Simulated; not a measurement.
## What other settings do to the phonons of KZnIF2 (built on the sites of a database entry of KZnF3)

Aim: a phonon run on KZnIF2 (built on the sites of a database entry of KZnF3) at the usual settings, then tests of other inputs against it.

Program: an electronic-structure code. Level of theory: DFT PBEsol, scalar-relativistic, plane waves, PAW. Results are calculated unless marked as measured.

The structure was built from a prototype and need not be the compound's stable phase.

**1. Set-up**

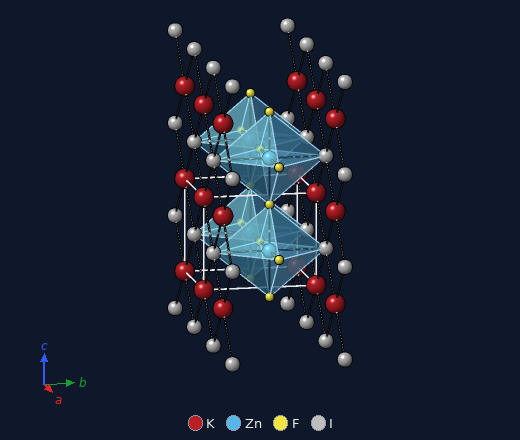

Start, viewed slightly off an axis; potassium red, zinc blue, fluorine yellow, iodine light grey. 2×1×2 cells are drawn. Some periodic images of atoms are drawn too.

**2. Linear response at the zone centre**

The cell comes from relaxations at this level that are not shown. The zone centre comes first: it holds the modes that light can see, as far as symmetry allows. The response to a homogeneous field gives the Born charges and the dielectric tensor.

The input, input.yaml:

```yaml
crystal:
  lattice:
    - [4.3820292971, 0.0, 0.0]
    - [0.0, 5.3225750611, 0.0]
    - [0.0, 0.0, 4.3820292971]
  atoms:
    - { symbol: K, position: [0.0, 0.0, 0.0] }
    - { symbol: Zn, position: [0.5, 0.5, 0.5] }
    - { symbol: F, position: [0.5, 0.5, 0.0] }
    - { symbol: F, position: [0.0, 0.5, 0.5] }
    - { symbol: I, position: [0.5, 0.0, 0.5] }
kpoints:
  mp_grid: { grid: [6, 4, 6] }
hamiltonian:
  xc: pbesol
scf:
  occupations: { method: fixed }
output:
  eigenvalues: true
phonons:
  method: dfpt
  dielectric: true
  rigid_motions: translations
```

Started as:

```
dft run input.yaml --threads 8 --pin off --max-ram 14336MiB --backend cpu --events-out ev --progress --plain --runs-dir out
```

Numbers of over 12 decimals in the logs are rounded to 6 here.

The log of the run:

```text
Engine: dft, aarch64-unknown-linux-gnu
Pseudopotentials: kind: paw
Pseudopotential: K, paw, valence charge 9, recommended cutoff 420 eV (normal), K.paw
Pseudopotential: Zn, paw, valence charge 12, recommended cutoff 420 eV (normal), Zn.paw
Pseudopotential: F, paw, valence charge 7, recommended cutoff 420 eV (normal), F.paw
Pseudopotential: I, paw, valence charge 17, recommended cutoff 420 eV (normal), I.paw
Functional definition: PBEsol
  exchange = pbesol_x
  correlation = pbesol_c
Crystal: 5 atoms, lattice volume = 102.205 Å³
Basis set: ecut = 420 eV, 2033 PW (Γ), exchange–correlation on 60×72×60 points (8 copies of the dense FFT grid, shifted against one another)
Bands: 32, of which v1, the nominal top of the filled ones, is band 26 counted from 1 (25 counted from 0)
Symmetry: 16 space group operations
k-points: 76 of 144 (irreducible under 1 space group operation, time reversal used)
Non-local potential: K, projectors of the file, l = 0: 3, l = 1: 2, l = 2: 2
Non-local potential: Zn, projectors of the file, l = 0: 2, l = 1: 2, l = 2: 3, l = 3: 1
Non-local potential: F, projectors of the file, l = 0: 2, l = 1: 2, l = 2: 1
Non-local potential: I, projectors of the file, l = 0: 2, l = 1: 2, l = 2: 2, l = 3: 2
PAW form: soft (Blöchl's): semilocal exchange-correlation on the pseudo side does not see the compensation charge
PAW frozen core: K, regenerated for the run's functional, and the local potential with it (the file was generated under x = pbe(κ = 0.804, μ = 0.219515), c = pbe(β = 0.066725))
PAW frozen core: Zn, regenerated for the run's functional, and the local potential with it (the file was generated under x = pbe(κ = 0.804, μ = 0.219515), c = pbe(β = 0.066725))
PAW frozen core: F, regenerated for the run's functional, and the local potential with it (the file was generated under x = pbe(κ = 0.804, μ = 0.219515), c = pbe(β = 0.066725))
PAW frozen core: I, regenerated for the run's functional, and the local potential with it (the file was generated under x = pbe(κ = 0.804, μ = 0.219515), c = pbe(β = 0.066725))
PAW one-centre angular grid: K, 110 points (default); XC on 64 Gauss nodes
PAW one-centre angular grid: Zn, 590 points (default); XC on 64 Gauss nodes
PAW one-centre angular grid: F, 110 points (default); XC on 64 Gauss nodes
PAW one-centre angular grid: I, 590 points (default); XC on 64 Gauss nodes
Initial density: superposition of atomic densities (neutral atoms: chi_scale 0, normalization atom), corrected by the library's trained network
Initial wavefunctions: pseudopotential atomic-orbital guess
Functional: x = pbesol(κ = 0.804, μ = 0.123457), c = pbesol(β = 0.046)
SCF iter   1: F=—  HF=-13833.051289 eV  |F-HF|=—  |Δ(HF+E_count)|=         —  Δρ=9.74e-3  dr2=6.31e-2  ethr=1.77e-3  ⟨swp⟩=5.3  Hψ=9838  notcnv=0  defer=287
preconditioner: auto → Resta (q_TF=auto, 2.438 Å⁻¹)  ε∞=3.9  [insulator: Δε(μ)=1.600 eV  Ē_g=13.565 eV  n_scr=28 (ndim 8)  ℏωp=23.2 eV  f_vac=0.101  ε∞_Penn≈3.9]
SCF iter   2: F=—  HF=-13833.034463 eV  |F-HF|=—  |Δ(HF+E_count)|=   1.68e-2  Δρ=2.66e-3  dr2=4.32e-3  ethr=1.21e-4  ⟨swp⟩=2.3  Hψ=4765  notcnv=0  defer=301
SCF iter   3: F=—  HF=-13833.033589 eV  |F-HF|=—  |Δ(HF+E_count)|=   8.74e-4  Δρ=9.22e-4  dr2=9.02e-4  ethr=8.32e-6  ⟨swp⟩=2.3  Hψ=4050  notcnv=0  defer=303
SCF iter   4: F=—  HF=-13833.033585 eV  |F-HF|=—  |Δ(HF+E_count)|=   4.44e-6  Δρ=2.17e-4  dr2=7.10e-5  ethr=1.74e-6  ⟨swp⟩=2.0  Hψ=3832  notcnv=0  defer=303
SCF iter   5: F=—  HF=-13833.033606 eV  |F-HF|=—  |Δ(HF+E_count)|=   2.14e-5  Δρ=1.96e-4  dr2=2.41e-5  ethr=1.37e-7  ⟨swp⟩=2.0  Hψ=3392  notcnv=0  defer=297
SCF iter   6: F=—  HF=-13833.033593 eV  |F-HF|=—  |Δ(HF+E_count)|=   1.29e-5  Δρ=2.96e-5  dr2=1.66e-6  ethr=4.64e-8  ⟨swp⟩=2.0  Hψ=3288  notcnv=0  defer=271
SCF iter   7: F=—  HF=-13833.033594 eV  |F-HF|=—  |Δ(HF+E_count)|=   8.14e-7  Δρ=1.26e-5  dr2=1.67e-7  ethr=3.19e-9  ⟨swp⟩=2.0  Hψ=4294  notcnv=0  defer=268
SCF iter   8: F=—  HF=-13833.033594 eV  |F-HF|=—  |Δ(HF+E_count)|=   2.97e-9  Δρ=3.99e-6  dr2=1.31e-8  ethr=3.21e-10  ⟨swp⟩=2.0  Hψ=4287  notcnv=0  defer=268
SCF iter   9: F=—  HF=-13833.033594 eV  |F-HF|=—  |Δ(HF+E_count)|=   7.64e-9  Δρ=9.83e-7  dr2=1.01e-9  ethr=2.52e-11  ⟨swp⟩=2.0  Hψ=4280  notcnv=0  defer=268
SCF iter  10: F=-13833.033594 eV  HF=-13833.033594 eV  |F-HF|=1.40e-10  |Δ(HF+E_count)|=   1.22e-9  Δρ=2.57e-7  dr2=8.75e-11  ethr=1.00e-12  ⟨swp⟩=14.0  Hψ=19334  notcnv=0
SCF 1 converged in 10 iterations: F = -13833.033594 eV  dr2 = 8.75e-11
  greatest PAW one-centre occupation: 0.999 electrons in one spin orbital (limit 2), on the I atom at site 4 (counted from 0), in its partial waves of l = 2
DFPT response loops at Γ: preconditioner auto → Resta (q_TF=auto, 2.438 Å⁻¹)  ε∞=6.0 (no band partly filled); β = 1.00, the filter's whole step (`scf.mixing.beta` (0.50) is not read by the response loops at its default; to damp them type it under 1.00, their step now; it binds the ground state too); Broyden in place of MSR1
── the response to a field inside a basis, on 8×6×8 k-points: an SCF that follows is theirs, and a resumed run solves both again ──
Bands: 27, of which v1, the nominal top of the filled ones, is band 26 counted from 1 (25 counted from 0)
k-points: 30 of 384
Initial density: handed on by an earlier stage of this run
Initial wavefunctions: pseudopotential atomic-orbital guess (no wavefunctions were taken with the density)
Eigensolver: Dense (30 Hₖ)
SCF iter   1: F=—  HF=-13833.016892 eV  |F-HF|=—  |Δ(HF+E_count)|=         —  Δρ=4.30e-4  dr2=4.54e-5  ethr=1.00e-1
preconditioner: auto → Resta (q_TF=auto, 2.438 Å⁻¹)  ε∞=5.6  [insulator: Δε(μ)=2.169 eV  Ē_g=10.857 eV  n_scr=28 (ndim 8)  ℏωp=23.2 eV  f_vac=0.089  ε∞_Penn≈5.6]
SCF iter   2: F=—  HF=-13833.016886 eV  |F-HF|=—  |Δ(HF+E_count)|=   5.77e-6  Δρ=1.98e-4  dr2=2.22e-5  ethr=8.74e-8
SCF iter   3: F=—  HF=-13833.016884 eV  |F-HF|=—  |Δ(HF+E_count)|=   1.41e-6  Δρ=8.61e-5  dr2=2.30e-6  ethr=4.27e-8
SCF iter   4: F=—  HF=-13833.016884 eV  |F-HF|=—  |Δ(HF+E_count)|=   7.47e-7  Δρ=1.64e-5  dr2=1.48e-7  ethr=4.42e-9
SCF iter   5: F=-13833.016884 eV  HF=-13833.016884 eV  |F-HF|=2.45e-8  |Δ(HF+E_count)|=   7.72e-8  Δρ=6.10e-6  dr2=1.55e-8  ethr=2.85e-10
SCF 1 converged in 5 iterations: F = -13833.016884 eV  dr2 = 1.55e-8
DFPT response loops at Γ: preconditioner auto → Resta (q_TF=auto, 2.438 Å⁻¹)  ε∞=5.3 (no band partly filled); β = 1.00, the filter's whole step (`scf.mixing.beta` (0.50) is not read by the response loops at its default; to damp them type it under 1.00, their step now; it binds the ground state too); Broyden in place of MSR1
WARN: field response: ε∞ stands inside a basis, on 8×6×8 points; the force constants stand on the 6×4×6 k-mesh, whose period is 9.98 times the interband length at k = (0.0000, 0.0000, 0.0000), direct gap 1.847 eV, under 14: take them and everything formed from them as unconverged, and compare with a denser kpoints.mp_grid
SCF converged after 10 iterations
Free energy (F): -13833.033594 eV
Harris-Foulkes:  -13833.033594 eV  (|F-HF|=1.40e-10)
Internal energy: -13833.033594 eV  (E = F + TS)
E sigma→0 (E₀):  -13833.033594 eV
Fermi energy:    4.266971 eV
--- Per-component energies (eV) ---
  E_band       = -522.330956
  E_kinetic    = 985.518070
  E_local      = -5578.856530  (includes V_loc(G=0)·N_el)
  E_nonlocal   = 695.069819
  E_hartree    = 2453.961404
  E_xc         = -552.148515
  E_vxc        = -545.712221  (∫ρ·V_xc dr)
  E_paw        = -7683.417412  (= ΣΔE_a)
  E_vpaw       = -986.276350  (= ΣTr[D̂ρ^β])
  E_aug_tail   = 0.003524  (compensation charges beyond the density's cutoff)
  E_ewald      = -4154.566221
  E_core_change = 1.402267  (= ΣΔE_core)
  E_smearing   = -0.000000  (= −TS)
  E_closure    = -0.000000  (closes the sum)
  Σ components = -13833.033594   (vs F -13833.033594, Δ=0.00e0)
--- Band table (eV; the first three rows and the last of 76) ---
  k-point 0: bands = [... 22 lower, 2.8568, 3.6505, 4.0965, 4.0965, 5.9435, 9.4554, 10.3205, 12.0527, ... 2 higher]
  k-point 1: bands = [... 22 lower, 2.8450, 3.5734, 3.6025, 3.9660, 6.4190, 9.9446, 10.9705, 12.5165, ... 2 higher]
  k-point 2: bands = [... 22 lower, 2.8195, 2.9296, 3.4139, 3.7274, 7.4289, 10.9674, 11.8607, 12.6475, ... 2 higher]
  k-point 75: bands = [... 22 lower, 3.3250, 3.8740, 3.8740, 4.2670, 9.7487, 9.7487, 11.0651, 11.4349, ... 2 higher]
--- Phonons (Γ-DFPT): 9 representative perturbations + reference, on 76 of 144 k-points (Σ response iterations 31) ---
  k mesh reduced under 1 symmetry operation, with k and −k counted as one. Each operation leaves every solved perturbation unchanged. A smaller set is not considered because the run solves the response to a homogeneous field
  ASR residual: 1.624e-4 → 0.000e0 eV/Å²; symmetrization residual: 2.565e-5 eV/Å²
  ASR residual per site (eV/Å²): 4.54e-5 1.18e-5 1.62e-4 1.62e-4 2.36e-6
  Γ frequencies (cm⁻¹): -120.44 -107.60 -107.60 0.00 0.00 0.00 32.88 32.88 118.62 152.80 184.25 184.25 184.27 215.10 215.10
  ε∞ (high-frequency dielectric tensor):
        3.215134     0.000000     0.000000
        0.000000     4.161902     0.000000
        0.000000     0.000000     3.215134
  softest optical mode at Γ: -120.44 cm⁻¹; the repairs (sum rule, projections) moved no ω² at Γ by more than (2.80 cm⁻¹)²
  Born effective charges Z* (e; rows j = field, columns β = displacement):
    site 0:
         1.13730    0.00000    0.00000
         0.00000    1.00486    0.00000
         0.00000    0.00000    1.13730
    site 1:
         2.32643    0.00000    0.00000
         0.00000    3.29371    0.00000
         0.00000    0.00000    2.32643
    site 2:
        -0.71115    0.00000    0.00000
         0.00000   -1.39083    0.00000
         0.00000    0.00000   -2.27704
    site 3:
        -2.27704    0.00000    0.00000
         0.00000   -1.39083    0.00000
         0.00000    0.00000   -0.71115
    site 4:
        -0.47554    0.00000    0.00000
         0.00000   -1.51692    0.00000
         0.00000    0.00000   -0.47554
  Z* charge neutrality: 2.919e-3 e pre-enforcement
  solved inside a basis spanned on kpoints, on 8×6×8 k-points, its susceptibility summed on 10×8×10: ε∞ is read to err by 1.5e-2, Z* by 2.4e-2 e (field_mesh: kpoints solves on kpoints); Z* is corrected for what the basis lacks
  optical modes at Γ without the LO–TO term, one row a degenerate level:
      ω (cm⁻¹)  modes    IR ((D/Å)²/amu)
       -120.44      1             2.0103
       -107.60      2            12.8894
         32.88      2             4.7378
        118.62      1             0.0000
        152.80      1             6.9049
        184.25      2             0.3481
        184.27      1             0.6252
        215.10      2             1.2741
  optical modes at Γ + LO–TO along q̂ = [1.0000, 0.0000, 0.0000]:
      ω (cm⁻¹)  modes    IR ((D/Å)²/amu)
       -120.44      1             2.0103
       -107.60      1             6.4447
        -54.80      1             0.1032
         32.88      1             2.3689
        118.62      1             0.0000
        152.80      1             6.9049
        173.15      1             1.1854
        184.25      1             0.1741
        184.27      1             0.6252
        195.58      1             1.0048
        215.10      1             0.6370
        258.77      1             7.3312
  optical modes at Γ + LO–TO along q̂ = [0.0000, 1.0000, 0.0000]:
      ω (cm⁻¹)  modes    IR ((D/Å)²/amu)
       -107.60      2            12.8894
        -98.72      1             0.4170
[...]
optical modes at Γ + LO–TO along q̂ = [0.0000, 0.0000, 1.0000]:
      ω (cm⁻¹)  modes    IR ((D/Å)²/amu)
       -120.44      1             2.0103
       -107.60      1             6.4447
        -54.80      1             0.1032
         32.88      1             2.3689
        118.62      1             0.0000
        152.80      1             6.9049
        173.15      1             1.1854
        184.25      1             0.1741
        184.27      1             0.6252
        195.58      1             1.0048
        215.10      1             0.6370
        258.77      1             7.3312
```

It took 43 s on 8 threads of Arm Neoverse V2, shared host; peak memory 1.4 GiB; 5 min of CPU time.

The column dr2 measures how far the density is from self-consistency, as an energy; F and HF (Harris–Foulkes) agree once it is small.

A gap read on the k-mesh alone can miss the band edges.

Numbers from this step:

- gap on the k-mesh: 1.676 eV
- volume per atom: 20.44 Å³
- sum-rule residual before enforcement: 1.62e-4 eV/Å²
- miss of the charge sum rule: 0.002919 e
- estimated error of the dielectric tensor: 0.01525
- estimated error of the Born charges: 0.02385 e
- point group: 4/mmm
- highest optical mode at the zone centre (no LO-TO term): 215.1 cm⁻¹
- lowest optical zone-centre mode: -120.4 cm⁻¹
- mean high-frequency dielectric constant: 3.531
- largest Born charge (third of the trace): 2.649 e
- top of the zone-centre spectrum with the field: 259.9 cm⁻¹

Without the LO-TO term. Patterns of degenerate modes are one choice out of their space. The modes at Γ (shares of kinetic energy by element, %) (negative means imaginary):

```tsv
mode	frequency (cm⁻¹)	symmetry	K %	Zn %	F %	I %
1	-120.4	A2u	82	1	10	7
2	-107.6	Eu	1	61	32	6
3	-107.6	Eu	1	61	32	6
4	0.0	acoustic	15	24	14	47
5	0.0	acoustic	15	24	14	47
6	0.0	acoustic	15	24	14	47
7	32.9	Eu	9	8	62	22
8	32.9	Eu	9	8	62	22
9	118.6	B2u	0	0	100	0
10	152.8	A2u	4	36	60	1
11	184.2	not assigned	1	7	89	4
12	184.2	not assigned	1	7	89	4
13	184.3	not assigned	0	40	16	45
14	215.1	Eu	75	1	3	21
15	215.1	Eu	75	1	3	21
```

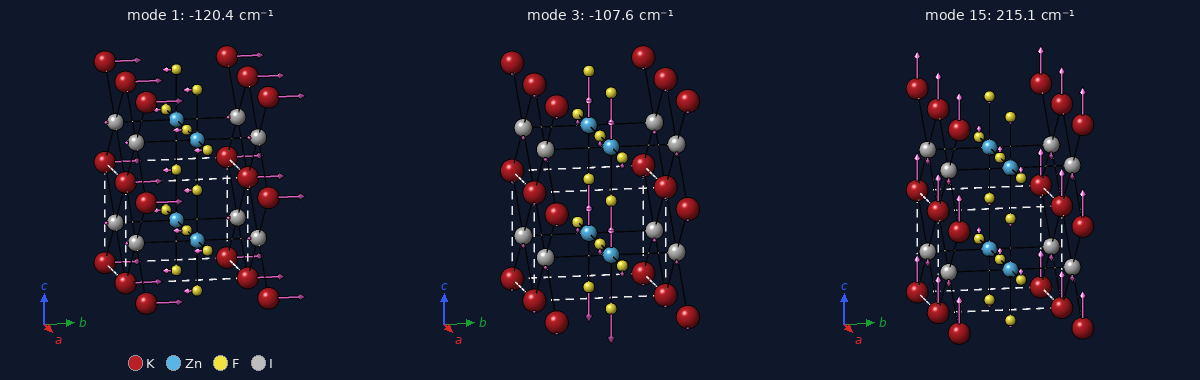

Displacement patterns of modes 1, 3 and 15 at Γ; arrows are exaggerated. 2×1×2 cells are drawn. Some periodic images of atoms are drawn too.

Before it was imposed, the acoustic sum rule was missed by 1.6e-4 eV/Å² and the charge sum rule by 0.0029 e. Small misses are needed for a sound result but don't prove that mesh and cutoff are converged. The lowest optical mode is imaginary, 120.4i cm⁻¹, so the energy falls along it.

The log warns of the k mesh: “the force constants stand on the 6×4×6 k-mesh, whose period is 9.98 times the interband length at k = (0.0000, 0.0000, 0.0000), direct gap 1.847 eV, under 14: take them and everything formed from them as unconverged”.

[end of part 1 of 2]

[Logs are printed without paths, hosts, clocks, repeated set-up lines and the standing remarks that a program may print on its own settings, such as how far it seeks lower states.]

[Hosts, paths, dates, database ids (printed as entryN), source tags and the programs' standing remarks are cut or masked in the printed files.]
